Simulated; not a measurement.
# AlClFH: molecular dynamics, part 2 of 2

Purpose: to follow the molecule's vibrations and see whether its bonds hold. The start is relaxed first. Runs: 250 steps of 0.5 fs under a Langevin thermostat at 1500 K; 250 steps of 1 fs at constant energy (fourth-order Milne integrator), with velocities drawn for 2000 K.

RKS B3LYP-D4/def2-SVP. The steps go on from the part before.

## (8) Run 2

250 steps of 1 fs at constant energy (fourth-order milne integrator), with velocities drawn for 2000 K, starting from the last frame of an earlier run, with new velocities. H is given a mass of 3.016 u.

The input, input.yaml:

```yaml
crystal:
  periodic: [false, false, false]
  atoms:
    - { symbol: Al, position_ang: [0.515856, -0.36564, -0.103518] }
    - { symbol: Cl, position_ang: [0.25094, 0.937508, 1.528481] }
    - { symbol: F, position_ang: [1.841964, -1.28853, -0.44004] }
    - { symbol: H, position_ang: [-0.480216, -0.757253, -1.303218] }
basis:
  gaussian: { orbitals: def2-SVP }
hamiltonian:
  xc: b3lyp
  dispersion: d4
md:
  timestep: 1.0
  n_steps: 250
  ensemble: nve_milne
  temperature: 2000.0
  initial_velocities: maxwell_boltzmann
  seed: 147830
  masses: [{ species: H, mass: 3.016 }]
```

On the command line:

```console
> dft run input.yaml --threads 1 --pin off --max-ram 2048MiB --backend cpu --events-out ev --progress --plain --runs-dir out
```

Output, shortened:

```text
Warning: RAYON_NUM_THREADS=1 ignored (pool sized by the plan → 1); use --threads N
[...]
Functional definition: B3LYP
[...]
531 factors; integrals over basis functions are off by at most 2.9e-4 eV
[...]
mean field -21849.00075791 eV, -802.9359680684 hartree, gradient 6.9e-6 eV, S^2 0.000000; 0 other end points of the search recorded, 0 dependent functions left out
[...]
reference -21849.00096966 eV, -802.9359758502 hartree; 20, 20 occupied and 35, 35 virtual orbitals, 531 factors
md step     0: t =     0.00 fs  T =  2000.0 K  F+E_penalty+E_count = -21849.10104041 eV  E_kin = 0.517040 eV  conserved = -21848.58400042 eV  (24 SCF iters)
[...]
md step    18: t =    18.00 fs  T =  1646.7 K  F+E_penalty+E_count = -21849.00958096 eV  E_kin = 0.425700 eV  conserved = -21848.58388060 eV  (27 SCF iters, 3 dispersion substeps)
[...]
md step    36: t =    36.00 fs  T =  1058.0 K  F+E_penalty+E_count = -21848.85741586 eV  E_kin = 0.273507 eV  conserved = -21848.58390851 eV  (28 SCF iters, 3 dispersion substeps)
[...]
md step    54: t =    54.00 fs  T =  1917.6 K  F+E_penalty+E_count = -21849.07959160 eV  E_kin = 0.495732 eV  conserved = -21848.58385922 eV  (27 SCF iters, 3 dispersion substeps)
[...]
md step    70: t =    70.00 fs  T =  1382.2 K  F+E_penalty+E_count = -21848.94117392 eV  E_kin = 0.357316 eV  conserved = -21848.58385749 eV  (24 SCF iters, 3 dispersion substeps)
md step    71: t =    71.00 fs  T =  1623.6 K  F+E_penalty+E_count = -21849.00360887 eV  E_kin = 0.419740 eV  conserved = -21848.58386921 eV  (28 SCF iters, 3 dispersion substeps)
```

## (9) The output, continued: dynamics from the last frame of an earlier run

The log, continued, shortened:

```text
md step    72: t =    72.00 fs  T =  1849.5 K  F+E_penalty+E_count = -21849.06202543 eV  E_kin = 0.478130 eV  conserved = -21848.58389501 eV  (28 SCF iters, 3 dispersion substeps)
[...]
md step    94: t =    94.00 fs  T =   724.6 K  F+E_penalty+E_count = -21848.77123372 eV  E_kin = 0.187327 eV  conserved = -21848.58390696 eV  (28 SCF iters, 3 dispersion substeps)
[...]
md step   116: t =   116.00 fs  T =  2123.2 K  F+E_penalty+E_count = -21849.13274850 eV  E_kin = 0.548898 eV  conserved = -21848.58385093 eV  (28 SCF iters, 3 dispersion substeps)
[...]
md step   138: t =   138.00 fs  T =  1197.7 K  F+E_penalty+E_count = -21848.89359226 eV  E_kin = 0.309638 eV  conserved = -21848.58395426 eV  (28 SCF iters, 3 dispersion substeps)
[...]
md step   160: t =   160.00 fs  T =  2144.4 K  F+E_penalty+E_count = -21849.13820210 eV  E_kin = 0.554360 eV  conserved = -21848.58384241 eV  (28 SCF iters, 3 dispersion substeps)
md step   161: t =   161.00 fs  T =  2032.4 K  F+E_penalty+E_count = -21849.10930553 eV  E_kin = 0.525408 eV  conserved = -21848.58389793 eV  (26 SCF iters, 3 dispersion substeps)
```

## (10) The output, continued: dynamics from the last frame of an earlier run

Output, continued, shortened:

```text
md step   162: t =   162.00 fs  T =  1783.2 K  F+E_penalty+E_count = -21849.04491834 eV  E_kin = 0.461005 eV  conserved = -21848.58391328 eV  (27 SCF iters, 3 dispersion substeps)
[...]
md step   181: t =   181.00 fs  T =   192.3 K  F+E_penalty+E_count = -21848.63361025 eV  E_kin = 0.049710 eV  conserved = -21848.58390020 eV  (22 SCF iters, 3 dispersion substeps)
[...]
md step   200: t =   200.00 fs  T =  2335.4 K  F+E_penalty+E_count = -21849.18757927 eV  E_kin = 0.603745 eV  conserved = -21848.58383460 eV  (28 SCF iters, 3 dispersion substeps)
[...]
md step   219: t =   219.00 fs  T =  1479.0 K  F+E_penalty+E_count = -21848.96623137 eV  E_kin = 0.382350 eV  conserved = -21848.58388124 eV  (28 SCF iters, 3 dispersion substeps)
[...]
md step   249: t =   249.00 fs  T =  1541.3 K  F+E_penalty+E_count = -21848.98235710 eV  E_kin = 0.398458 eV  conserved = -21848.58389896 eV  (28 SCF iters, 3 dispersion substeps)
[...]
md step   250: t =   250.00 fs  T =  1166.8 K  F+E_penalty+E_count = -21848.88559099 eV  E_kin = 0.301640 eV  conserved = -21848.58395051 eV  (25 SCF iters, 3 dispersion substeps)
Total energy: -21848.88579916 eV, -802.9317434123 hartree
Atom 0 at     0.342027    -0.358555    -0.212296 Å, force     3.357031    -0.143543     2.265799 eV/Å
Atom 1 at     0.380480     0.855280     1.482306 Å, force    -0.567271     0.324992     0.034602 eV/Å
Atom 2 at     1.844028    -1.149901    -0.197047 Å, force    -0.740043     0.214728    -0.240466 eV/Å
Atom 3 at    -0.460738    -0.727385    -1.317998 Å, force    -2.049718    -0.396177    -2.059935 eV/Å
Dipole moment:    -0.444308     0.074821    -0.219569 e Å
```

Wall time 2.9 min (1 thread of Intel Xeon 6975P-C (Granite Rapids), shared host); peak memory 0.11 GiB.

## (11) Frames and traces

The trajectory, every 10 steps (energies from step 0):

```
time (fs)  T (K)  potential energy change (meV/atom)  total energy change (meV/atom)
      0.0   2000                                 0.0                            0.00
     10.0    595                                90.8                            0.03
     20.0   1220                                50.4                            0.02
     30.0   1141                                55.6                            0.04
     40.0   1513                                31.5                            0.04
     50.0    812                                76.8                            0.01
     60.0   1802                                12.8                            0.04
     70.0   1382                                40.0                            0.04
     80.0   1084                                59.2                            0.01
     90.0    696                                84.3                            0.03
    100.0   1469                                34.4                            0.03
    110.0   1027                                62.9                            0.02
    120.0   1281                                46.5                            0.02
    130.0   1938                                 4.0                            0.03
    140.0   1702                                19.3                            0.03
    150.0    883                                72.2                            0.03
    160.0   2144                                -9.3                            0.04
    170.0   1483                                33.4                            0.03
    180.0    198                               116.5                            0.03
    190.0   2013                                -0.8                            0.04
    200.0   2335                               -21.6                            0.04
    210.0    959                                67.3                            0.03
    220.0   1235                                49.5                            0.03
    230.0   2270                               -17.4                            0.04
    240.0    769                                79.6                            0.03
    250.0   1167                                53.9                            0.01
```

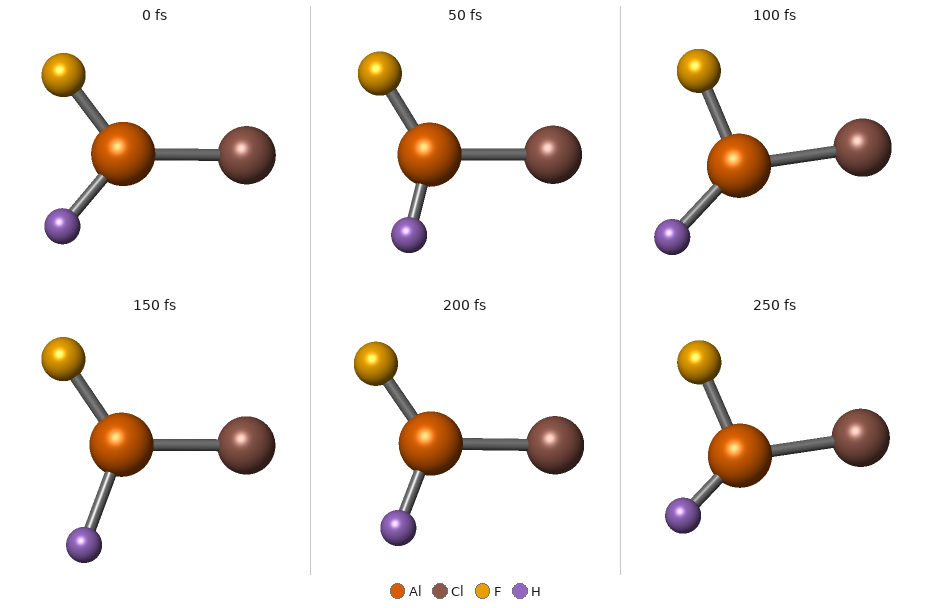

The system at six times, viewed from a chosen angle. Sticks join atoms within a bonding distance in each frame.

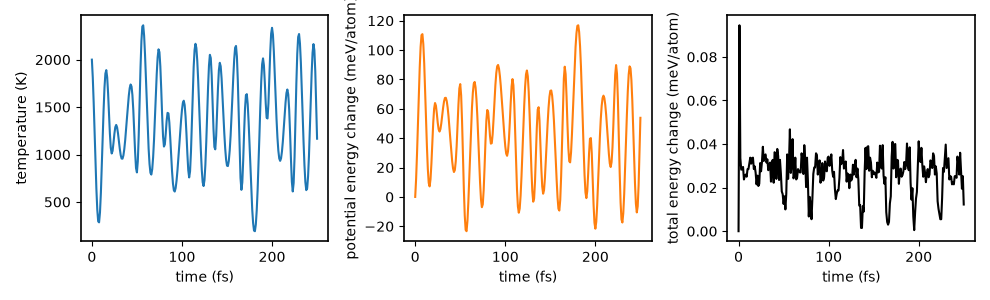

Time series of the run, each on its own scale.

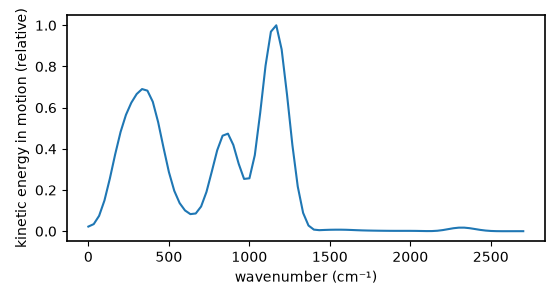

Power spectrum of the mass-weighted velocities; a run of 250 fs resolves no finer than about 270 cm⁻¹.

Maxima of the velocity power spectrum (cm⁻¹, relative height; resolution about 270 cm⁻¹): 330 (69), 870 (47), 1170 (100).

## (12) Frames from the trajectory

Extended XYZ, with forces in eV/Å:

```xyz
4
time_fs=31.0 T=1059 dE=0.2433
Al    0.483   -0.417   -0.063    0.961   -0.597   -1.969
Cl    0.237    0.956    1.510    0.308   -0.352    0.083
F     1.958   -1.327   -0.476   -2.356    1.405    0.942
H    -0.754   -0.274   -1.218    1.087   -0.455    0.944
4
time_fs=62.0 T=1279 dE=0.1865
Al    0.461   -0.319   -0.151   -0.436   -2.255   -2.007
Cl    0.306    0.868    1.468   -0.048    1.065    1.221
F     1.896   -1.246   -0.286   -1.236    0.852   -0.101
H    -0.972   -0.619   -1.136    1.720    0.339    0.888
4
time_fs=94.0 T=725 dE=0.3298
Al    0.389   -0.379   -0.235   -1.940    0.373   -0.444
Cl    0.378    0.878    1.523   -0.499   -0.345   -0.931
F     1.815   -1.136   -0.202    1.465   -0.915   -0.273
H    -0.673   -0.900   -1.569    0.974    0.888    1.648
4
time_fs=125.0 T=730 dE=0.3285
Al    0.454   -0.424   -0.120   -4.432    1.966   -1.869
Cl    0.332    0.867    1.442   -0.200    0.748    1.170
F     1.828   -1.154   -0.249    3.294   -2.184   -0.521
H    -0.789   -0.254   -1.344    1.338   -0.530    1.221
4
time_fs=156.0 T=1605 dE=0.1022
Al    0.541   -0.384   -0.145   -1.724    0.341   -0.344
Cl    0.241    0.961    1.531    0.452   -0.757   -0.819
F     1.881   -1.348   -0.402   -0.251    0.380    0.209
H    -0.836   -0.492   -1.201    1.523    0.037    0.954
4
time_fs=188.0 T=1770 dE=0.0595
Al    0.541   -0.316   -0.092    0.117   -2.003   -1.614
Cl    0.241    0.942    1.508    0.172    0.328    0.378
F     1.838   -1.369   -0.436   -0.429    1.063    0.727
H    -0.559   -0.755   -1.192    0.140    0.612    0.509
4
time_fs=219.0 T=1479 dE=0.1348
Al    0.394   -0.415   -0.162    2.928   -0.347    0.765
Cl    0.312    0.900    1.468    0.015   -0.089    0.208
F     1.946   -1.238   -0.276   -2.382    0.869   -0.104
H    -0.759   -0.190   -1.105   -0.561   -0.433   -0.870
4
time_fs=250.0 T=1167 dE=0.2154
Al    0.342   -0.359   -0.212    3.357   -0.143    2.266
Cl    0.381    0.855    1.482   -0.567    0.325    0.035
F     1.844   -1.150   -0.197   -0.740    0.215   -0.240
H    -0.461   -0.727   -1.318   -2.050   -0.396   -2.060
```

On run 2: The temperature starts at 2000 K and averages 1381 K in the second half, where it ranges from 192 to 2335 K. The total energy strays from its start by at most 0.09 meV/atom, 0.1 % of the mean kinetic energy, so a step of 1 fs is short enough over this time. The bonding pattern survives the run.

## (13) Outcome

This closing draws on all 2 parts.

```
                                 quantity                                    value
                  relaxation of the start                  4 moves, 0.158 eV lower
                            run 1: length                      250 steps of 0.5 fs
  run 1: temperature, first and last step                          1125 and 1025 K
          run 1: temperature, second half          mean 1264 K, from 709 to 1944 K
     run 1: potential energy, second half  +86 meV/atom from this run's first step
            run 1: bonds formed or broken                                        0
                            run 2: length                        250 steps of 1 fs
  run 2: temperature, first and last step                          2000 and 1167 K
          run 2: temperature, second half          mean 1381 K, from 192 to 2335 K
     run 2: potential energy, second half  +40 meV/atom from this run's first step
run 2: largest change of the total energy                            0.09 meV/atom
            run 2: bonds formed or broken                                        0
```

**Reading.** Mean temperatures of the second halves: 1264 K, 1381 K. No bond formed or broke in any run. Averages from a run of 250 fs with 4 atoms are rough.
